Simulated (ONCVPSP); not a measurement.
Run report: Ta, pseudopotential generation

- system: tantalum (Ta, Z = 73), core [Kr] 4d10 4f14 5s2, reference valence 5p6 5d3 6s1.5 (an ion of charge +0.5), valence charge 11.
- method: ONCV potential, LDA (Perdew-Wang 92), scalar-relativistic, made with ONCVPSP 4.0.1

## Input
```
# ATOM AND REFERENCE CONFIGURATION
# atsym  z   nc   nv     iexc    psfile
  Ta 73.00   11    3  -001012      upf
#
#   n    l    f
    1    0    2.00
    2    0    2.00
    2    1    6.00
    3    0    2.00
    3    1    6.00
    3    2   10.00
    4    0    2.00
    4    1    6.00
    4    2   10.00
    4    3   14.00
    5    0    2.00
    5    1    6.00
    5    2    3.00
    6    0    1.50
#
# PSEUDOPOTENTIAL AND OPTIMIZATION
# lmax
    2
#
#   l,   rc,      ep,       ncon, nbas, qcut
    0    2.30    0.00    4    7    2.50
    1    1.60    0.00    4    8    6.80
    2    3.10    0.00    4    8    6.10
#
# LOCAL POTENTIAL
# lloc, lpopt,  rc(5),   dvloc0
    4    5    1.00    0.00
#
# VANDERBILT-KLEINMAN-BYLANDER PROJECTORs
# l, nproj, debl
    0    2    2.50
    1    1    3.20
    2    3    3.40
#
# MODEL CORE CHARGE
# icmod, fcfact, rcfact
    2    0.40    0.85
#
# LOG DERIVATIVE ANALYSIS
# epsh1, epsh2, depsh
   -3.00    5.00    0.02
#
# OUTPUT GRID
# rlmax, drl
    6.00    0.01
#
# TEST CONFIGURATIONS
# ncnf
    4
# nvcnf
#   n    l    f
    3
    5    1    6.00
    5    2    3.00
    6    0    2.00
#
    3
    5    1    6.00
    5    2    3.00
    6    0    1.00
#
    3
    5    1    6.00
    5    2    3.00
    6    0    0.00
#
    3
    5    1    5.00
    5    2    3.00
    6    0    2.00
#
```

Hardware: 1 CPU thread, shared host.

Command:
```bash
oncvpsp.x < Ta.dat > Ta.out
```

## Log (extracts)
```
ONCVPSP  (Optimized Norm-Conservinng Vanderbilt PSeudopotential)
scalar-relativistic version 4.0.1

#   n    l    f        energy (Ha)
    1    0    2.00    -2.4738993E+03
    2    0    2.00    -4.2519024E+02
    2    1    6.00    -3.7276083E+02
    3    0    2.00    -9.7483077E+01
    3    1    6.00    -8.1891923E+01
    3    2   10.00    -6.3670047E+01
    4    0    2.00    -1.9952344E+01
    4    1    6.00    -1.4835640E+01
    4    2   10.00    -8.2865901E+00
    4    3   14.00    -1.0443154E+00
    5    0    2.00    -2.8180124E+00
    5    1    6.00    -1.5823198E+00
    5    2    3.00    -2.6231385E-01
    6    0    1.50    -3.1845221E-01

Reference configufation results
  iterations    30
  all-electron total energy (Ha)   -1.55952134D+04

Begin loop to  construct optimized pseudo wave functions
and semi-local pseudopoentials for all angular momenta

   Wellstate for l =  0  n =  8
     eigenvalue =   2.1815
     asymptotic potential =   2.6815
     half-point radius =  4.1343

Calculating optimized projector #   1

 for l=   0

    Fraction of norm inside rc  0.213683
    Optimizing pswf for qcut=   2.50 a_B^-1,  ecut=   3.12 Ha
    Residual kinetic energy error=  1.22D-03 Ha

    Energy error per electron        Cutoff
         Ha          eV             Ha
         0.01000     0.27211        1.94
         0.00100     0.02721        4.10
         0.00010     0.00272       20.99
         0.00001     0.00027       27.58

Calculating optimized projector #   2

 for l=   0

    Fraction of norm inside rc  0.130556
    Optimizing pswf for qcut=   2.50 a_B^-1,  ecut=   3.12 Ha
    Residual kinetic energy error=  1.85D-01 Ha

    Energy error per electron        Cutoff
         Ha          eV             Ha
         0.01000     0.27211       16.05
         0.00100     0.02721       31.00
         0.00010     0.00272       35.93
         0.00001     0.00027       55.68

Calculating optimized projector #   1

 for l=   1

    Fraction of norm inside rc  0.780403
    Optimizing pswf for qcut=   6.81 a_B^-1,  ecut=  23.18 Ha
    Residual kinetic energy error=  1.29D-04 Ha

    Energy error per electron        Cutoff
         Ha          eV             Ha
         0.01000     0.27211        8.31
         0.00100     0.02721       18.46
         0.00010     0.00272       24.42
         0.00001     0.00027       76.92

   Wellstate for l =  2  n =  9
     eigenvalue =   3.1377
     asymptotic potential =   3.6377
     half-point radius =  5.4210

   Wellstate for l =  2  n = 11
     eigenvalue =   6.5377
     asymptotic potential =   7.0377
     half-point radius =  5.2218

Calculating optimized projector #   1

 for l=   2

    Fraction of norm inside rc  0.844218
    Optimizing pswf for qcut=   6.11 a_B^-1,  ecut=  18.64 Ha
    Residual kinetic energy error=  1.32D-09 Ha

    Energy error per electron        Cutoff
         Ha          eV             Ha
         0.01000     0.27211        8.02
         0.00100     0.02721       10.43
         0.00010     0.00272       12.51
         0.00001     0.00027       14.10

Calculating optimized projector #   2

 for l=   2

    Fraction of norm inside rc  0.162061
    Optimizing pswf for qcut=   6.11 a_B^-1,  ecut=  18.64 Ha
    Residual kinetic energy error=  7.69D-08 Ha

    Energy error per electron        Cutoff
         Ha          eV             Ha
         0.01000     0.27211       10.39
         0.00100     0.02721       12.60
         0.00010     0.00272       14.18
         0.00001     0.00027       15.66

Calculating optimized projector #   3

 for l=   2

    Fraction of norm inside rc  0.124059
    Optimizing pswf for qcut=   6.11 a_B^-1,  ecut=  18.64 Ha
    Residual kinetic energy error=  3.08D-05 Ha

    Energy error per electron        Cutoff
         Ha          eV             Ha
         0.01000     0.27211       13.30
         0.00100     0.02721       16.08
         0.00010     0.00272       17.93
         0.00001     0.00027       22.85

Construct Vanderbilt / Kleinmman-Bylander projectors

B matrix Hermiticity error, ll=   0
   1   2   -1.4409E-04

  Orthonormal projector coefficients  1.3608E+01  1.7006E+00

B matrix Hermiticity error, ll=   2
   1   2   -1.7264E-04
   1   3   -3.9185E-04
   2   3   -1.6905E-04

  Orthonormal projector coefficients -6.3366E+00  5.5276E+00 -2.0563E-01

Model core correction analysis
  based on d2Exc/dn_idn_j

d2excae - all-electron derivatives

   -2.258972D-02   -1.341775D-02   -3.636723D-03
   -1.341768D-02   -1.762910D-02   -1.485489D-02
   -3.636480D-03   -1.485143D-02   -2.509555D-02

d2excps - pseudofunction derivatives with no core correction

   -3.892238D-02   -1.815601D-02   -4.654543D-03
   -1.815642D-02   -2.081713D-02   -1.628806D-02
   -4.654391D-03   -1.628466D-02   -2.561092D-02

rms 2nd derivative error    6.039424E-03

amplitude prefactor, scale prefactor
    4.3165    1.3902

d2excps - pseudofunction derivatives with core correction

   -2.570620D-02   -1.415000D-02   -4.140772D-03
   -1.414987D-02   -1.887745D-02   -1.592573D-02
   -4.140534D-03   -1.592229D-02   -2.551116D-02

rms 2nd derivative error    1.304582E-03

Pseudoatom total energy  -38.278036

Diagnostic tests using Vanderbilt-Kleinman-Bylander pseudopotentials
  1 or more projectors used as specified by nproj input data

   l    rcore       rmatch      e in        delta e   norm test  slope test

   0   2.3128641   2.3830877  -0.3184522   0.0000000   1.0000147   1.0000087
   0   2.3128641   2.3830877   2.1815478   0.0000019   1.0000364   1.0000364

   1   1.6057329   1.6544864  -1.5823198  -0.0000088   0.9999948   1.0000096

   2   3.1006388   3.1947809  -0.2623139  -0.0000044   0.9994046   0.9993944
   2   3.1006388   3.1947809   3.1376861   0.0000948   0.9974731   0.9974731
   2   3.1006388   3.1947809   6.5376862   0.0000837   1.0006948   1.0006948

 Testing for bound ghosts
   n   l    E NL Schr. Eq   E Basis Diag.   E Cutoff

       0                       -8.057682     34.70  WARNING - GHOST(-)
   1   0       -0.318452       -0.313546     34.70

   2   1       -1.582329       -1.582273     86.46

   3   2       -0.262318       -0.262265     46.17

 Testing for highly-localized positive-energy ghosts
       l    <radius>/rc     E Basis Diag.   E Cutoff

       0        0.429968        1.501449     34.70  WARNING - GHOST(+)

       2        0.409893        2.532428     46.17  WARNING - GHOST(+)

Test configuration 0

   n   l     f        eae           eps        diff
   1   0  2.0000-2473.89926928
   2   0  2.0000 -425.19024323
   2   1  6.0000 -372.76083453
   3   0  2.0000  -97.48307717
   3   1  6.0000  -81.89192333
   3   2 10.0000  -63.67004716
   4   0  2.0000  -19.95234426
   4   1  6.0000  -14.83564006
   4   2 10.0000   -8.28659006
   4   3 14.0000   -1.04431537
   5   0  2.0000   -2.81801241
   5   1  6.0000   -1.58231977   -1.58232862   -8.84D-06
   5   2  3.0000   -0.26231385   -0.26231821   -4.36D-06
   6   0  1.5000   -0.31845221   -0.31845219    2.14D-08

    Total energies and differences
      AE_ref= -1.55952134D+04  AE_tst= -1.55952134D+04  dif=  0.00D+00
      PS_ref= -3.82780361D+01  PS_tst= -3.82780361D+01  dif=  2.49D-13
      PSP excitation error= -2.49D-13

Test configuration 1

   n   l     f        eae           eps        diff
   1   0  2.0000-2473.77031256
   2   0  2.0000 -425.06208905
   2   1  6.0000 -372.63264963
   3   0  2.0000  -97.35483788
   3   1  6.0000  -81.76368361
   3   2 10.0000  -63.54186609
   4   0  2.0000  -19.82407657
   4   1  6.0000  -14.70738333
   4   2 10.0000   -8.15837441
   4   3 14.0000   -0.91612882
   5   0  2.0000   -2.68982487
   5   1  6.0000   -1.45389064   -1.45503734   -1.15D-03
   5   2  3.0000   -0.13900802   -0.13925975   -2.52D-04
   6   0  2.0000   -0.20626629   -0.20624856    1.77D-05

    Total energies and differences
      AE_ref= -1.55952134D+04  AE_tst= -1.55953442D+04  dif= -1.31D-01
      PS_ref= -3.82780361D+01  PS_tst= -3.84088856D+01  dif= -1.31D-01
      PSP excitation error=  4.04D-05

Test configuration 2

   n   l     f        eae           eps        diff
   1   0  2.0000-2474.04028140
   2   0  2.0000 -425.33030804
   2   1  6.0000 -372.90093880
   3   0  2.0000  -97.62313853
   3   1  6.0000  -82.03198611
   3   2 10.0000  -63.81005602
   4   0  2.0000  -20.09243828
   4   1  6.0000  -14.97572689
   4   2 10.0000   -8.42663470
   4   3 14.0000   -1.18428729
   5   0  2.0000   -2.95784342
   5   1  6.0000   -1.72213146   -1.72076409    1.37D-03
   5   2  3.0000   -0.39533187   -0.39497344    3.58D-04
   6   0  1.0000   -0.43753262   -0.43751828    1.43D-05

    Total energies and differences
      AE_ref= -1.55952134D+04  AE_tst= -1.55950247D+04  dif=  1.89D-01
      PS_ref= -3.82780361D+01  PS_tst= -3.80892955D+01  dif=  1.89D-01
      PSP excitation error= -6.00D-05

Test configuration 3

   n   l     f        eae           eps        diff
   1   0  2.0000-2474.35260788
   2   0  2.0000 -425.64023169
   2   1  6.0000 -373.21097073
   3   0  2.0000  -97.93277729
   3   1  6.0000  -82.34163088
   3   2 10.0000  -64.11960479
   4   0  2.0000  -20.40215602
   4   1  6.0000  -15.28544159
   4   2 10.0000   -8.73625985
   4   3 14.0000   -1.49362762
   5   0  2.0000   -3.26645362
   5   1  6.0000   -2.02985650   -2.02502349    4.83D-03
   5   2  3.0000   -0.68465087   -0.68320837    1.44D-03

    Total energies and differences
      AE_ref= -1.55952134D+04  AE_tst= -1.55944624D+04  dif=  7.51D-01
      PS_ref= -3.82780361D+01  PS_tst= -3.75268942D+01  dif=  7.51D-01
      PSP excitation error= -1.66D-04

Test configuration 4

   n   l     f        eae           eps        diff
   1   0  2.0000-2474.27201370
   2   0  2.0000 -425.54760205
   2   1  6.0000 -373.11988703
   3   0  2.0000  -97.83104126
   3   1  6.0000  -82.24013644
   3   2 10.0000  -64.01850213
   4   0  2.0000  -20.30178937
   4   1  6.0000  -15.18569161
   4   2 10.0000   -8.63670821
   4   3 14.0000   -1.38941976
   5   0  2.0000   -3.14149453
   5   1  5.0000   -1.88567635   -1.90159068   -1.59D-02
   5   2  3.0000   -0.49633458   -0.49830256   -1.97D-03
   6   0  2.0000   -0.48366013   -0.48091457    2.75D-03

    Total energies and differences
      AE_ref= -1.55952134D+04  AE_tst= -1.55936833D+04  dif=  1.53D+00
      PS_ref= -3.82780361D+01  PS_tst= -3.67379758D+01  dif=  1.54D+00
      PSP excitation error= -1.00D-02
```

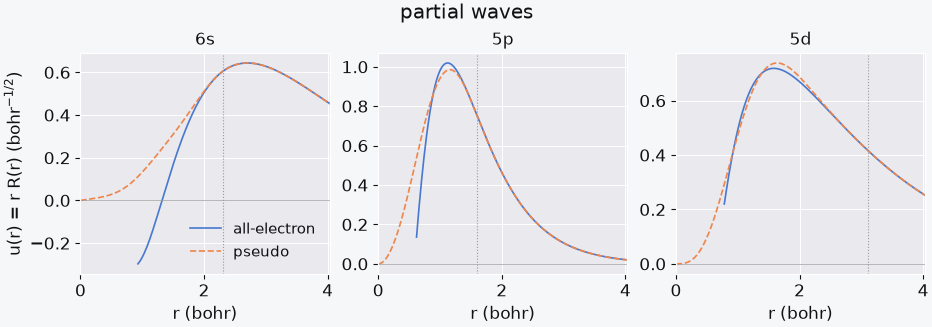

*All-electron valence functions (solid) with their pseudo partners (dashed). Dotted lines mark the matching radii. The innermost oscillations of some all-electron curves aren't drawn.*

Pseudo-waves: 6s has no node; 5p has no node; 5d has no node.

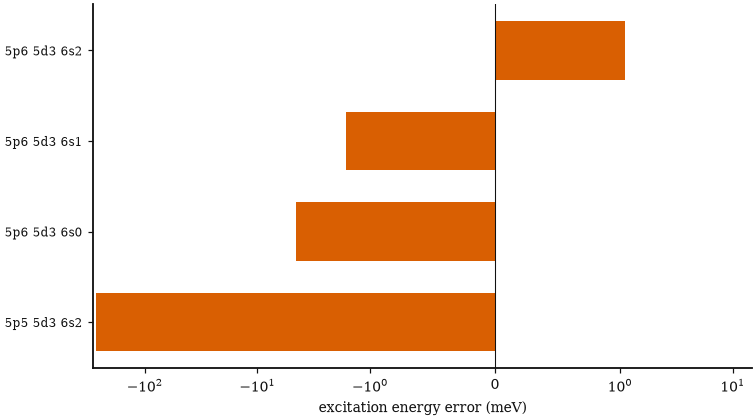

*Errors, all-electron minus pseudo, of the energies of valence configurations relative to the unpolarised reference 5p6 5d3 6s1.5.*

- Worst configuration: 5p5 5d3 6s2 (charge +1): the error is -272 meV on an all-electron energy of +41.64 eV relative to the reference, or 0.65 %.
- Errors in meV: 5p6 5d3 6s2: +1.1; 5p6 5d3 6s1: -1.6; 5p6 5d3 6s0: -4.5; 5p5 5d3 6s2: -272. The potential isn't sound: its ghost test gives GHOST(-) flagged for s at -219.3 eV; GHOST(+) flagged for s at 40.9 eV, d at 68.9 eV.

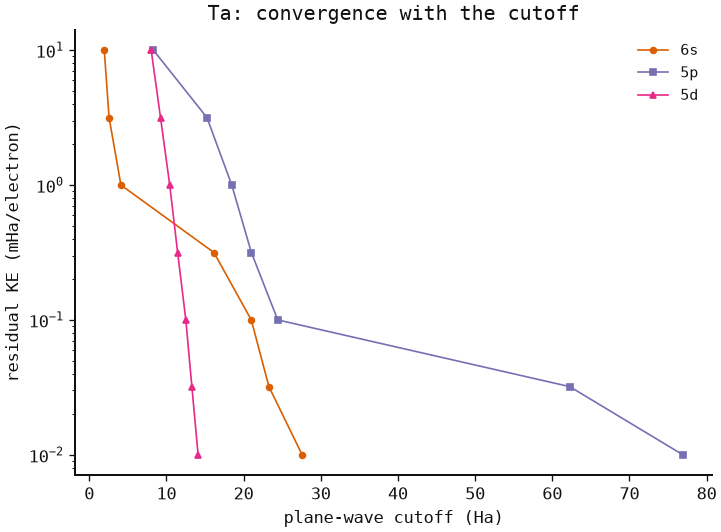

*Residual kinetic energy of the pseudo-waves (the first of each channel, and further valence shells) beyond the plane-wave cutoff, as the generator prints it.*

- Cutoffs for 1 mHa per electron: 5p: 18 Ha; 5d: 10 Ha; 6s: 4.1 Ha.
- Cutoffs for the occupied states: 18 Ha for 1 mHa and 24 Ha for 0.1 mHa per electron. The first is set by 5p.
- Hardest wave at 1 mHa per electron: 5p, with rc = 1.60 bohr and qcut = 6.8 1/bohr. The optimisation minimises, but can't always remove, the kinetic energy above qcut²/2 = 23.1 Ha, and a larger rc would as a rule soften the wave at some cost in transferability.

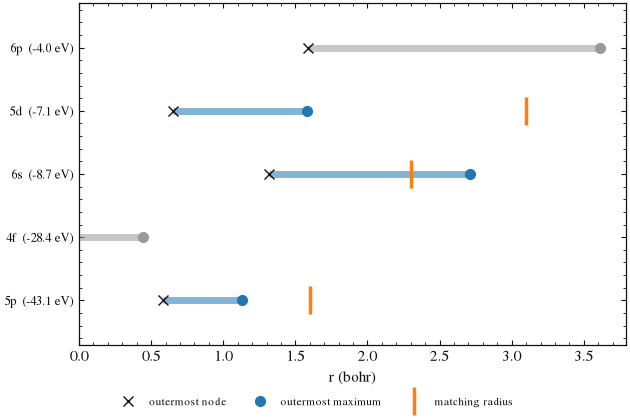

*Outer shells of the all-electron reference atom: each bar runs from the outermost node (or the nucleus) to the outermost maximum of u(r); the tick is the radius chosen for the pseudo-wave. Shells without a tick have no pseudo-wave of their own. Levels, nodes and maxima are from ld1.x, scalar-relativistic.*

- Radii against the shells: 5p: 1.60 bohr, outside the maximum; 6s: 2.30 bohr, between node and maximum; 5d: 3.10 bohr, outside the maximum.

## Key numbers

- outcome: generated, with a ghost state
- cutoffs needed: 18 Ha and 24 Ha (the cutoffs at which the residual kinetic energy of the hardest occupied pseudo-wave falls to 1 and 0.1 mHa per electron)
- ghost test: GHOST(-) flagged for s at -219.3 eV; GHOST(+) flagged for s at 40.9 eV, d at 68.9 eV
- largest excitation error: -272 meV (all-electron minus pseudo) for 5p5 5d3 6s2, out of 4 test configurations
- rms error of d²Exc/dni dnj: 6.04 mHa without and 1.30 mHa with the model core
- clearest signs, in the scattering phases, of states that the all-electron atom lacks: s near 1.5 Ha, d near 2.5 Ha
- range over which the phases arctan(r R′/R) at the test radius agree within 0.05 rad (a looser test near the poles than one of phase shifts): s: between about -2.3 and 1.4 Ha; p: up to about 0.3 Ha; d: up to about 0.3 Ha; f: not judged, local potential alone
- wall time: 4.5 s

## Remarks

The potential has a bound ghost state, so it can't be used as it stands.
